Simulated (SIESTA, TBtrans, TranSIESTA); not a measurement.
# Green-function transport: Ga chain with one bond drawn out by 0.3 Å, first of a series, part 3 of 3

Aim: the trend of the conductance over a series that starts from Ga chain with one bond drawn out by 0.3 Å. The current runs along the third cell vector; the first and last atoms are layers of the leads.

SIESTA 5.4.2, TranSIESTA 5.4.2 and TBtrans 5.4.2; PBE, numerical atomic orbitals (DZP), PseudoDojo norm-conserving files converted to PSML; Green functions with half-infinite leads (the session's first sound run).

So far, transmission at the Fermi level: step 4 (transmission at zero bias, case stretch 0.3 Å) 2.80; step 6 (another cell, case stretch 0.7 Å) 2.05; step 8 (another cell, case stretch 1.2 Å) 1.03.

**10. Transmission at zero bias, case stretch 1.8 Å**

This step: PBE, numerical atomic orbitals (DZP), PseudoDojo norm-conserving files converted to PSML; open system by non-equilibrium Green functions (TBtrans 5.4.2).

TBT.fdf reads:

```
TS.Voltage 0 eV
%block TBT.k
  1 0 0 0.0
  0 1 0 0.0
  0 0 1 0.0
%endblock TBT.k
%block TBT.Contour.line
  from -2.0125 eV to 2.0125 eV
  delta 0.025 eV
  method mid-rule
%endblock TBT.Contour.line
TBT.T.Bulk true
TBT.DOS.Gf true
TBT.T.Eig 3
TBT.Elecs.Eta 0.0001 eV
TBT.DOS.A true
TBT.Current.Orb true
%include DEV.fdf
```

The run is started by

```
$ OMP_NUM_THREADS=1 mpirun -n 2 tbtrans TBT.fdf > s3.tbt0.out
```

Output:

```text
[set-up: chosen lines alone; mixer, timer, moment and ruler lines and repeats of a warning are left out throughout]
                           *  WELCOME TO TBtrans  *
reinit: Reading from file TBT.fdf
reinit: System Label: DEV
tbt: Number of transport k-points = 1
tbt: Electronic temperature (reference)             =  300.0000 K
tbt: No applied bias
tbt:           >> Electrodes <<
tbt: >> Left
tbt:   Chemical shift                               =    0.000000 eV
tbt:   Electronic temperature                       =  300.000000 K
[...]
Overlap          :  S(52,124)|@R=2 =   0.00
 Right principal cell is extending out with 64 elements:
    Atom 1 connects with atom 3
    Orbital 16 connects with orbital 52
    Hamiltonian value: |H(16,214)|@R=-2 =  0.653E-10 eV
    Overlap          :  S(16,214)|@R=-2 =   0.00
Region (4): [A]-device
  [ 4 -- 7 ]
  [ 1 -- 3 ]
  [ 4 -- 6 ]
  [ 8 -- 10 ]
  [ 5 -- 7 ]
Region (3): [TRI] device region
tbt: [memory] sum of electrode and sparse: 826.758 kB
tbt: Estimated file size of DEV.TBT.nc: 2.557 MB
[...]
Currents (ensure entire Fermi function window):
Left -> Right, V [V] / I [A]:  0.00000     V /  0.00000     A
Left -> Right, V [V] / P [W]:  0.00000     V /  0.00000     W
```

Elapsed: 2.3 s, on 2 MPI ranks of Arm Neoverse V1, shared host; peak memory 0.19 GiB.

One spin; set to 0 where a lead has no channel. Transmission against energy, zero at the Fermi level:

| energy (eV) | transmission |
| --- | --- |
| -2.000 | 0.0948 |
| -1.800 | 0.106 |
| -1.600 | 0.122 |
| -1.525 | 0.129 |
| -1.400 | 0.0146 |
| -1.200 | 0.116 |
| -1.000 | 0.133 |
| -0.800 | 0.146 |
| -0.600 | 0.159 |
| -0.400 | 0.172 |
| -0.200 | 0.253 |
| 0.000 | 0.338 |
| 0.200 | 0.348 |
| 0.400 | 0.354 |
| 0.600 | 0.364 |
| 0.800 | 0.377 |
| 1.000 | 0.395 |
| 1.200 | 0.415 |
| 1.400 | 0.437 |
| 1.600 | 0.461 |
| 1.800 | 0.487 |
| 2.000 | 0.514 |

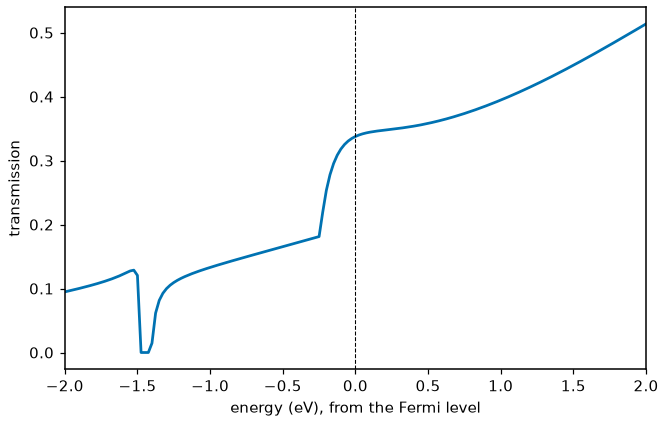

Transmission against energy.

The conductance is 0.336 G0, 0.12 times that of the case stretch 0.3 Å. The largest eigenchannels at the Fermi level pass 0.20, 0.070 and 0.070.

**11. Self-consistent junction, 0 V, case stretch 2.5 Å**

This step: PBE, numerical atomic orbitals (DZP), PseudoDojo norm-conserving files converted to PSML; open system by non-equilibrium Green functions (TranSIESTA 5.4.2).

Changed here: stretch 2.5 Å.

DEV.fdf reads:

```
SystemLabel DEV
NumberOfAtoms 10
NumberOfSpecies 1
%block ChemicalSpeciesLabel
  1 31 Ga
%endblock ChemicalSpeciesLabel
LatticeConstant 1.0 Ang
%block LatticeVectors
  9.000000 0.000000 0.000000
  0.000000 9.000000 0.000000
  0.000000 0.000000 28.000000
%endblock LatticeVectors
AtomicCoordinatesFormat Ang
%block AtomicCoordinatesAndAtomicSpecies
  4.500000 4.500000 1.275000 1
  4.500000 4.500000 3.825000 1
  4.500000 4.500000 6.375000 1
  4.500000 4.500000 8.925000 1
  4.500000 4.500000 11.475000 1
  4.500000 4.500000 16.525000 1
  4.500000 4.500000 19.075000 1
  4.500000 4.500000 21.625000 1
  4.500000 4.500000 24.175000 1
  4.500000 4.500000 26.725000 1
%endblock AtomicCoordinatesAndAtomicSpecies
XC.Functional GGA
XC.Authors PBE
PAO.BasisSize DZP
PAO.EnergyShift 0.01 Ry
PAO.SplitNorm 0.15
Mesh.Cutoff 250 Ry
ElectronicTemperature 300 K
Spin non-polarized
MaxSCFIterations 200
SCF.MustConverge true
SCF.DM.Tolerance 0.002
SCF.H.Tolerance 0.03 eV
TS.SCF.DM.Tolerance 0.0001
TS.SCF.H.Tolerance 2.205e-04 Ry
SCF.Mixer.Method Pulay
SCF.Mixer.Weight 0.1
SCF.Mixer.History 10
WriteMullikenPop 1
%block kgrid.MonkhorstPack
  1 0 0 0.0
  0 1 0 0.0
  0 0 6 0.0
%endblock kgrid.MonkhorstPack
%block TS.Elecs
  Left
  Right
%endblock TS.Elecs
%block TS.Elec.Left
  HS ELEC.TSHS
  chemical-potential Left
  semi-inf-direction -A3
  electrode-position 1
  bulk true
  Eta 0.0001 eV
  Out-of-core true
  tbt.Out-of-core false
%endblock TS.Elec.Left
%block TS.Elec.Right
  HS ELEC.TSHS
  chemical-potential Right
  semi-inf-direction +A3
  electrode-position end -1
  bulk true
  Eta 0.0001 eV
  Out-of-core true
  tbt.Out-of-core false
%endblock TS.Elec.Right
%block TS.ChemPots
  Left
  Right
%endblock TS.ChemPots
%block TS.ChemPot.Left
  mu V/2
  contour.eq
    begin
      C-Left
      T-Left
    end
%endblock TS.ChemPot.Left
%block TS.Contour.C-Left
  part circle
  from -40.0 eV + V/2 to -10 kT + V/2
  points 25
  method g-legendre
%endblock TS.Contour.C-Left
%block TS.Contour.T-Left
  part tail
  from prev to inf
  points 10
  method g-fermi
%endblock TS.Contour.T-Left
%block TS.ChemPot.Right
  mu -V/2
  contour.eq
    begin
      C-Right
      T-Right
    end
%endblock TS.ChemPot.Right
%block TS.Contour.C-Right
  part circle
  from -40.0 eV - V/2 to -10 kT - V/2
  points 25
  method g-legendre
%endblock TS.Contour.C-Right
%block TS.Contour.T-Right
  part tail
  from prev to inf
  points 10
  method g-fermi
%endblock TS.Contour.T-Right
TS.Elecs.Neglect.Principal true
TS.Contours.Eq.Pole 2.5 eV
%block TS.Contours.nEq
  neq
%endblock TS.Contours.nEq
%block TS.Contour.nEq.neq
  part line
  from -|V|/2 - 5 kT to |V|/2 + 5 kT
  delta 0.02 eV
  method mid-rule
%endblock TS.Contour.nEq.neq
SaveElectrostaticPotential true
DM.UseSaveDM true
SolutionMethod transiesta
TS.Voltage 0 eV
TS.SCF.dQ.Converge false
TS.Contours.nEq.Eta 0.005 eV
```

The run is started by

```
$ OMP_NUM_THREADS=1 mpirun -n 2 siesta DEV.fdf > s4.scf0.out
```

Output:

```text
[...]
initatomlists: Number of atoms, orbitals, and projectors:     10   180   180
siesta: k-grid: Number of k-points = 4
ts: Voltage                                         =    0.0000 Volts
Attempting to read DM, EDM from TSDE file... Failed...
Attempting to read DM from file... Failed...
InitMesh: MESH = 90 x 90 x 270 = 2187000
[...]
iscf     Eharris(eV)        E_KS(eV)     FreeEng(eV)     dDmax    Ef(eV) dHmax(eV)
[...]
ts-scf:   10   -24788.061638   -24788.004014   -24788.004014  0.002057 -3.712703  0.032735
[...]
ts-q:    51.078    38.208     0.817    38.209     0.817 -0.220E-01
ts-scf:   13   -24787.994618   -24787.990993   -24787.990993  0.000098 -3.712703  0.001267
[...]
SCF Convergence by DM+H criterion
max |DM_out - DM_in|         :     0.0000980892
max |H_out - H_in|      (eV) :     0.0012665019
     Q(TS) - Q(dev)          :    -0.0220499867
SCF cycle converged after 13 iterations
Total charge                  [Q]  :    129.97795
Excess charge                [dQ]  : -2.20500E-02
siesta:         Total =  -20782.286804
siesta:         Fermi =      -3.712703
dhscf: Vacuum level (max, mean) =    0.037413   -0.131185 eV
Job completed
```

Wall time 42 s (2 MPI ranks); peak memory 0.72 GiB.

The open region is not held to a fixed charge; it ends 0.022 electron under neutrality, which is small.

**12. Transmission at zero bias, case stretch 2.5 Å**

This step: PBE, numerical atomic orbitals (DZP), PseudoDojo norm-conserving files converted to PSML; open system by non-equilibrium Green functions (TBtrans 5.4.2).

TBT.fdf is that of step 10.

The run is started by

```
$ OMP_NUM_THREADS=1 mpirun -n 2 tbtrans TBT.fdf > s4.tbt0.out
```

Output:

```text
[set-up: chosen lines alone; mixer, timer, moment and ruler lines and repeats of a warning are left out throughout]
                           *  WELCOME TO TBtrans  *
reinit: Reading from file TBT.fdf
reinit: System Label: DEV
tbt: Number of transport k-points = 1
tbt: Electronic temperature (reference)             =  300.0000 K
tbt: No applied bias
tbt:           >> Electrodes <<
tbt: >> Left
tbt:   Chemical shift                               =    0.000000 eV
tbt:   Electronic temperature                       =  300.000000 K
[...]
Overlap          :  S(52,124)|@R=2 =   0.00
 Right principal cell is extending out with 64 elements:
    Atom 1 connects with atom 3
    Orbital 16 connects with orbital 52
    Hamiltonian value: |H(16,214)|@R=-2 =  0.653E-10 eV
    Overlap          :  S(16,214)|@R=-2 =   0.00
Region (4): [A]-device
  [ 4 -- 7 ]
  [ 1 -- 3 ]
  [ 4 -- 6 ]
  [ 8 -- 10 ]
  [ 5 -- 7 ]
Region (3): [TRI] device region
tbt: [memory] sum of electrode and sparse: 816.094 kB
tbt: Estimated file size of DEV.TBT.nc: 2.427 MB
[...]
Currents (ensure entire Fermi function window):
Left -> Right, V [V] / I [A]:  0.00000     V /  0.00000     A
Left -> Right, V [V] / P [W]:  0.00000     V /  0.00000     W
```

It took 2.3 s on 2 MPI ranks; peak memory 0.19 GiB.

One spin; set to 0 where a lead has no channel. Table of transmission by energy, zero at the Fermi level:

| energy (eV) | transmission |
| --- | --- |
| -2.000 | 0.0176 |
| -1.800 | 0.0205 |
| -1.600 | 0.0244 |
| -1.525 | 0.0257 |
| -1.400 | 0.00289 |
| -1.200 | 0.0249 |
| -1.000 | 0.0297 |
| -0.800 | 0.0340 |
| -0.600 | 0.0385 |
| -0.400 | 0.0432 |
| -0.200 | 0.0585 |
| 0.000 | 0.0752 |
| 0.200 | 0.0811 |
| 0.400 | 0.0869 |
| 0.600 | 0.0939 |
| 0.800 | 0.102 |
| 1.000 | 0.111 |
| 1.200 | 0.122 |
| 1.400 | 0.134 |
| 1.600 | 0.147 |
| 1.800 | 0.161 |
| 2.000 | 0.176 |

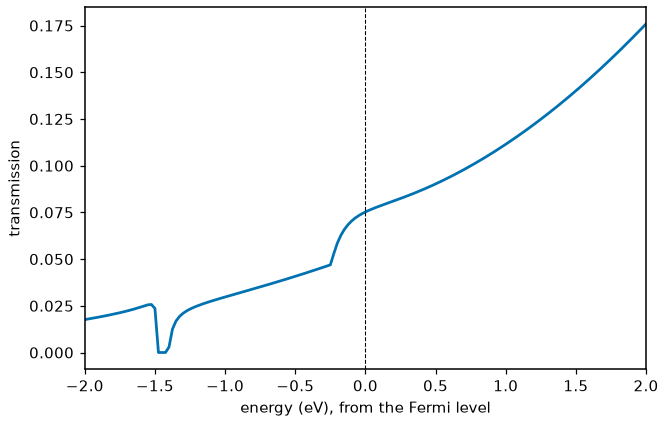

Transmission, plotted against energy.

The conductance is 0.0750 G0, 0.027 times that of the case stretch 0.3 Å. The largest eigenchannels at the Fermi level pass 0.054, 0.011 and 0.011. The thermopower is negative, since T(E) rises through the Fermi level.

**13. Self-consistent junction, 0 V, box 9 × 9 × 28.7 Å, case stretch 3.2 Å**

This step: PBE, numerical atomic orbitals (DZP), PseudoDojo norm-conserving files converted to PSML; open system by non-equilibrium Green functions (TranSIESTA 5.4.2).

Changed here: stretch 3.2 Å.

DEV.fdf: that of step 11 with these lines changed.

```diff
@@ -10,3 +10,3 @@
   0.000000 9.000000 0.000000
-  0.000000 0.000000 28.000000
+  0.000000 0.000000 28.700000
 %endblock LatticeVectors
@@ -19,7 +19,7 @@
   4.500000 4.500000 11.475000 1
-  4.500000 4.500000 16.525000 1
-  4.500000 4.500000 19.075000 1
-  4.500000 4.500000 21.625000 1
-  4.500000 4.500000 24.175000 1
-  4.500000 4.500000 26.725000 1
+  4.500000 4.500000 17.225000 1
+  4.500000 4.500000 19.775000 1
+  4.500000 4.500000 22.325000 1
+  4.500000 4.500000 24.875000 1
+  4.500000 4.500000 27.425000 1
 %endblock AtomicCoordinatesAndAtomicSpecies
```

The run is started by

```
$ OMP_NUM_THREADS=1 mpirun -n 2 siesta DEV.fdf > s5.scf0.out
```

Output:

```text
[...]
initatomlists: Number of atoms, orbitals, and projectors:     10   180   180
siesta: k-grid: Number of k-points = 4
ts: Voltage                                         =    0.0000 Volts
Attempting to read DM, EDM from TSDE file... Failed...
Attempting to read DM from file... Failed...
InitMesh: MESH = 90 x 90 x 288 = 2332800
[...]
iscf     Eharris(eV)        E_KS(eV)     FreeEng(eV)     dDmax    Ef(eV) dHmax(eV)
[...]
ts-scf:    9   -24787.983002   -24787.985228   -24787.985228  0.000367 -3.711429  0.002913
[...]
ts-q:    51.077    38.219     0.803    38.219     0.803 -0.258E-01
ts-scf:   12   -24787.980880   -24787.984117   -24787.984117  0.000096 -3.711429  0.000287
[...]
SCF Convergence by DM+H criterion
max |DM_out - DM_in|         :     0.0000961313
max |H_out - H_in|      (eV) :     0.0002869573
     Q(TS) - Q(dev)          :    -0.0257513317
SCF cycle converged after 12 iterations
Total charge                  [Q]  :    129.97425
Excess charge                [dQ]  : -2.57513E-02
siesta:         Total =  -20782.215757
siesta:         Fermi =      -3.711429
dhscf: Vacuum level (max, mean) =    0.040357   -0.145530 eV
Job completed
```

Run time: 42 s. Hardware: 2 MPI ranks; peak memory 0.73 GiB.

The open region is not held to a fixed charge; it ends 0.026 electron under neutrality, which is small.

**14. T(E) at 0 V, box 9 × 9 × 28.7 Å, case stretch 3.2 Å**

This step: PBE, numerical atomic orbitals (DZP), PseudoDojo norm-conserving files converted to PSML; open system by non-equilibrium Green functions (TBtrans 5.4.2).

TBT.fdf is that of step 12.

The run is started by

```
$ OMP_NUM_THREADS=1 mpirun -n 2 tbtrans TBT.fdf > s5.tbt0.out
```

Output:

```text
[set-up: chosen lines alone; mixer, timer, moment and ruler lines and repeats of a warning are left out throughout]
                           *  WELCOME TO TBtrans  *
reinit: Reading from file TBT.fdf
reinit: System Label: DEV
tbt: Number of transport k-points = 1
tbt: Electronic temperature (reference)             =  300.0000 K
tbt: No applied bias
tbt:           >> Electrodes <<
tbt: >> Left
tbt:   Chemical shift                               =    0.000000 eV
tbt:   Electronic temperature                       =  300.000000 K
[...]
Overlap          :  S(52,124)|@R=2 =   0.00
 Right principal cell is extending out with 64 elements:
    Atom 1 connects with atom 3
    Orbital 16 connects with orbital 52
    Hamiltonian value: |H(16,214)|@R=-2 =  0.653E-10 eV
    Overlap          :  S(16,214)|@R=-2 =   0.00
Region (4): [A]-device
  [ 4 -- 7 ]
  [ 1 -- 3 ]
  [ 4 -- 5 ]
  [ 8 -- 10 ]
  [ 6 -- 7 ]
Region (3): [TRI] device region
tbt: [memory] sum of electrode and sparse: 789.031 kB
tbt: Estimated file size of DEV.TBT.nc: 2.219 MB
[...]
Currents (ensure entire Fermi function window):
Left -> Right, V [V] / I [A]:  0.00000     V /  0.00000     A
Left -> Right, V [V] / P [W]:  0.00000     V /  0.00000     W
```

Wall time 2.3 s (2 MPI ranks); peak memory 0.2 GiB.

One spin; set to 0 where a lead has no channel. Table of transmission by energy, zero at the Fermi level:

| energy (eV) | transmission |
| --- | --- |
| -2.0000 | 0.00272 |
| -1.7500 | 0.00343 |
| -1.5000 | 0.00391 |
| -1.2500 | 0.00407 |
| -1.0000 | 0.00543 |
| -0.7500 | 0.00668 |
| -0.5000 | 0.00809 |
| -0.2500 | 0.00971 |
| 0.0000 | 0.0141 |
| 0.2500 | 0.0163 |
| 0.5000 | 0.0190 |
| 0.7500 | 0.0222 |
| 1.0000 | 0.0260 |
| 1.2500 | 0.0305 |
| 1.5000 | 0.0358 |
| 1.7500 | 0.0420 |
| 2.0000 | 0.0492 |

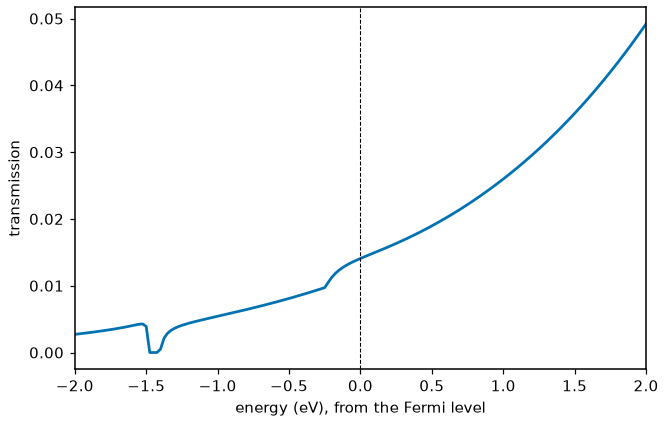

Transmission against energy.

The conductance is 0.0141 G0, 0.0050 times that of the case stretch 0.3 Å. The largest eigenchannels at the Fermi level pass 0.012, 0.0012 and 0.0012. The thermopower is negative, since T(E) rises through the Fermi level.

**15. Comparing the runs**

The runs compared:

```csv
case,conductance (G₀),thermopower (μV/K)
stretch 0.3 Å,2.793,-0.4264
stretch 0.7 Å,2.046,-1.201
stretch 1.2 Å,1.023,-2.066
stretch 1.8 Å,0.3362,-2.898
stretch 2.5 Å,0.07503,-3.956
stretch 3.2 Å,0.01406,-5.023
```

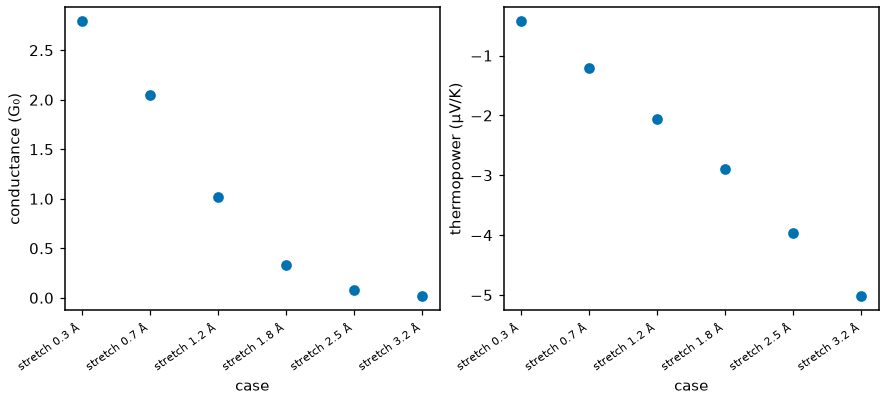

The series as plots.

The runs together. The transmission by energy, zero at the Fermi level:

```csv
energy (eV),stretch 0.3 Å,stretch 0.7 Å,stretch 1.2 Å,stretch 1.8 Å,stretch 2.5 Å,stretch 3.2 Å
-2.000,0.938,0.689,0.328,0.0948,0.0176,0.00272
-1.500,0.971,0.787,0.404,0.121,0.0236,0.00391
-1.000,0.937,0.711,0.383,0.133,0.0297,0.00543
-0.500,0.946,0.744,0.431,0.165,0.0408,0.00809
0.000,2.80,2.05,1.03,0.338,0.0752,0.0141
0.500,2.79,2.00,1.01,0.358,0.0902,0.0190
1.000,2.77,1.98,1.02,0.395,0.111,0.0260
1.500,2.78,2.01,1.08,0.449,0.140,0.0358
2.000,2.78,2.06,1.16,0.514,0.176,0.0492
```

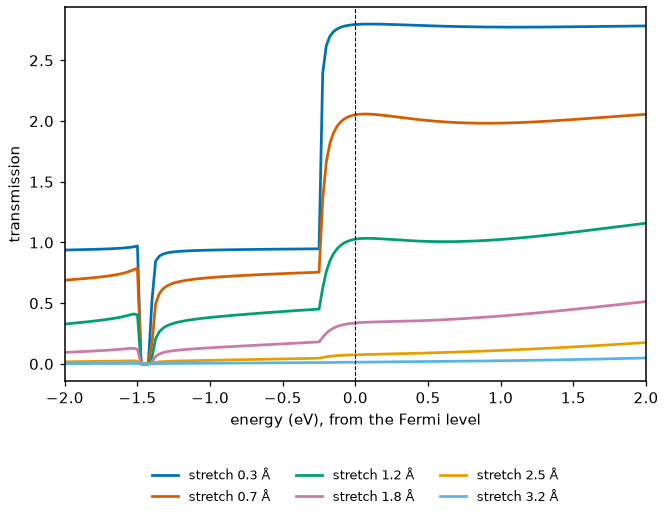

Transmission, plotted against energy.

**16. Trend over the series**

This step: conductance over a series of junctions (SIESTA post-processed).

The members are gathered to read the trend.

Conductance against stretch:

| stretch (Å) | conductance (G0 = 2e²/h, a cell) |
| --- | --- |
| 0.30 | 2.79 |
| 0.70 | 2.05 |
| 1.20 | 1.02 |
| 1.80 | 0.336 |
| 2.50 | 0.0750 |
| 3.20 | 0.0141 |

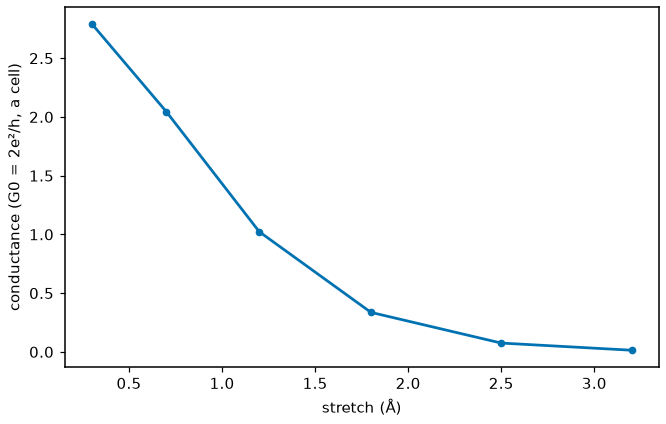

Conductance, plotted against stretch.

The thermopower by stretch:

```
stretch (Å)  thermopower (μV/K)
       0.30              -0.426
       0.70               -1.20
       1.20               -2.07
       1.80               -2.90
       2.50               -3.96
       3.20               -5.02
```

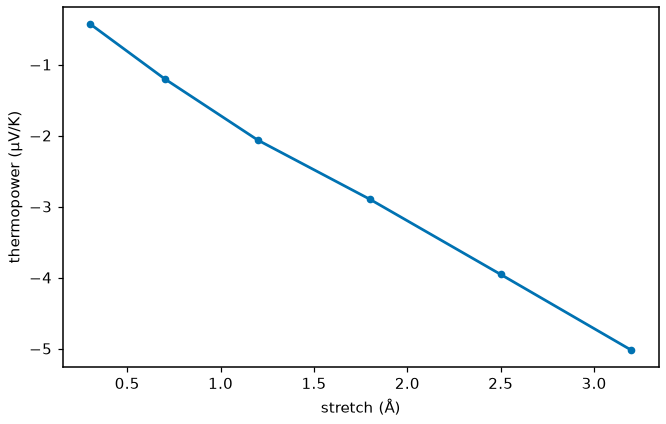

Thermopower, plotted against stretch.

**17. Summary of results**

| Item | Value |
| --- | --- |
| conductance, stretch 0.3 Å | 2.79 G₀ |
| conductance, stretch 3.2 Å | 0.0141 G₀ |

In words: The conductance goes from 2.79 to 0.0141 G0 as the stretch goes from 0.3 to 3.2 Å, falling at every step. In the case stretch 0.3 Å the junction passes 93 % of what the lead's channels allow, close to ballistic. The geometry stands as built, unrelaxed; at zero bias the first case bears forces up to 0.57 eV/Å on atoms away from the electrode layers. The leads are evenly spaced chains of single atoms, an idealisation: real ones can dimerise or buckle, and some carry moments. Of the session's 22 records, 8 are not shown: repeated electrode runs and relaxations, cycles of the same form as earlier ones, some side tests of settings, or summaries that rest on unsound runs.

[Logs are printed without paths, hosts, clocks, repeated set-up lines and the standing remarks that a program may print on its own settings, such as how far it seeks lower states.]

[Hosts, paths, dates, database ids (printed as entryN), source tags and the programs' standing remarks are cut or masked in the printed files.]

[The hand estimate by Mott's formula is printed only where it lies within 25 % of the full integral.]
